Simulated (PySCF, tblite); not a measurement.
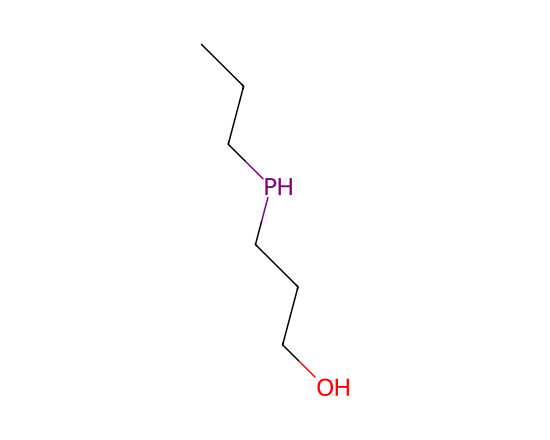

2D structure.

Transcribe the drawing into SMILES.

CCCPCCCO

Give the formula, hydrogens included.

C6H15OP.

An optimisation with GFN2-xTB gave a structure of which point group?

C1. Other conformers may differ.

More results for the same structure follow; atom numbers are the same in all pictures, views and colours differ. The geometry was computed by an optimisation with GFN2-xTB. A GFN2-xTB frequency run at this geometry shows a minimum.

### Shape

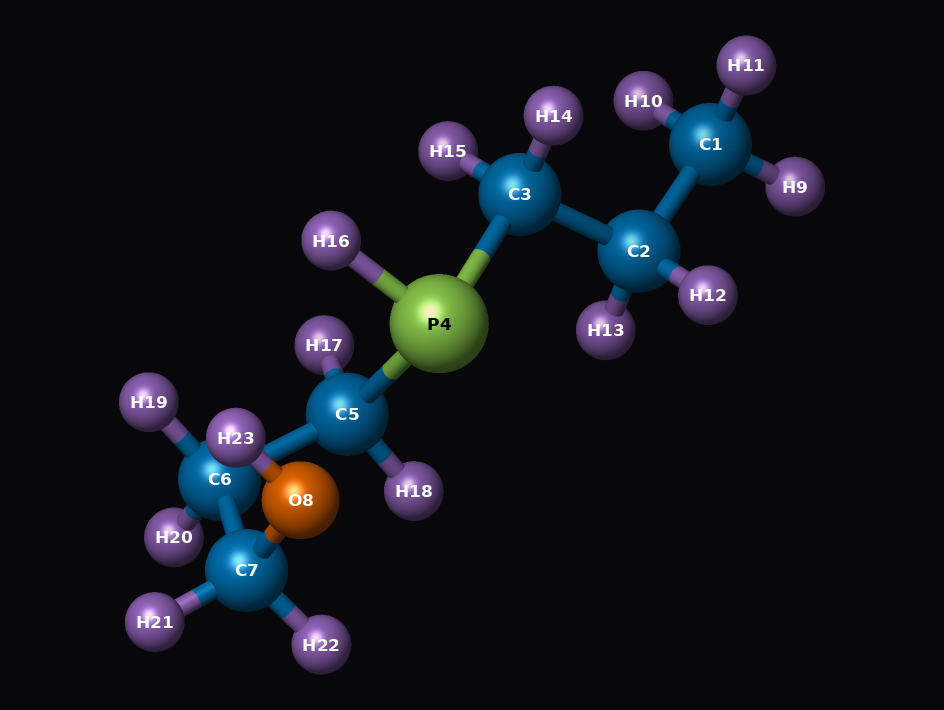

A GFN2-xTB frequency run at this geometry shows a minimum.

Estimate the angles C1–C2–H13, C2–C1–H9, C2–C1–H10, C2–C1–H11, C2–C3–P4, C2–C3–H14, C2–C3–H15, C3–C2–H13, P4–C3–H14, P4–C3–H15, P4–C5–H18, C6–C7–O8.

```
    angle  degrees
C1–C2–H13    109.3
 C2–C1–H9    110.7
C2–C1–H10    110.5
C2–C1–H11    110.5
 C2–C3–P4    111.5
C2–C3–H14    109.4
C2–C3–H15    110.5
C3–C2–H13    109.5
P4–C3–H14    106.4
P4–C3–H15    111.0
P4–C5–H18    107.4
 C6–C7–O8    111.8
```

### Dipole moment

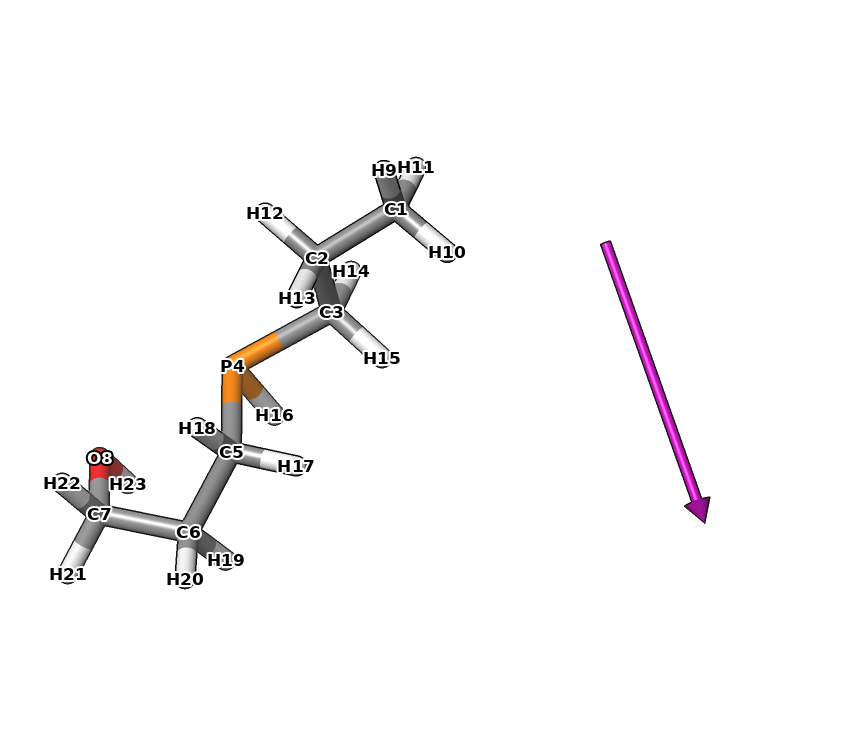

The arrow beside the molecule shows the direction of the dipole moment, from the negative to the positive end (its length means nothing). A GFN2-xTB frequency run at this geometry shows a minimum. Level of theory: PBE0/pcSseg-1, gas phase (PySCF 2.14.0).

Estimate the dipole moment.

2.54 D; it points from the side of H11, H12 to the side of H20 (the outermost atoms at the two ends).

### NMR shielding

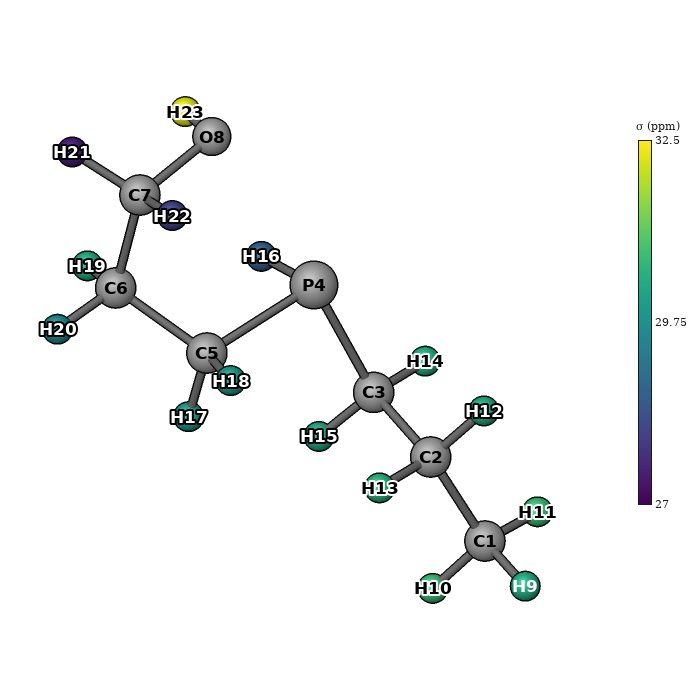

Atoms are coloured by their isotropic NMR shieldings (H only, the others grey). A GFN2-xTB frequency run at this geometry shows a minimum. Method: GIAO PBE0/pcSseg-1 NMR shielding, non-relativistic, gas phase (PySCF 2.14.0).

Which H atom is the most shielded (lowest chemical shift)?

H23 (32.20 ppm).

Which H atom is the least shielded (highest chemical shift)?

H21 (27.49 ppm).

How wide is the range of H shifts?

4.71 ppm.

Give the isotropic NMR shieldings of the H atoms atom by atom.

| atom | σ (ppm) |
| --- | --- |
| H9 | 30.37 |
| H10 | 30.77 |
| H11 | 30.75 |
| H12 | 30.38 |
| H13 | 30.51 |
| H14 | 30.47 |
| H15 | 30.34 |
| H16 | 28.65 |
| H17 | 29.97 |
| H18 | 30.01 |
| H19 | 30.38 |
| H20 | 29.67 |
| H21 | 27.49 |
| H22 | 28.08 |
| H23 | 32.20 |

### Quadrupole coupling

A GFN2-xTB frequency run at this geometry shows a minimum. Electric field gradients from the ground-state density, PBE0/pcSseg-1 (PySCF 2.14.0), non-relativistic apart from any core potentials.

Give the largest field-gradient component, the quadrupole coupling constant and the asymmetry for 17O at O8 (Q = −25.6 mb), 2H at H9 (Q = 2.86 mb), 2H at H10 (Q = 2.86 mb).

```tsv
atom	V_zz (a.u.)	e²qQ/h (MHz)	η
O8	−1.881	11.31	0.97
H9	0.316	0.213	0.01
H10	0.314	0.211	0.02
```

The geometry is semi-empirical. Around P such bond lengths and angles can be off by a tenth of an ångström or more and by several degrees, and values that hang on the shape move with them.

Wall time with 23 atoms in the input: PBE0/pcSseg-1 NMR shielding in PySCF, 65 s, on one thread of Intel Xeon Platinum 8259CL. The hosts were shared with other jobs.
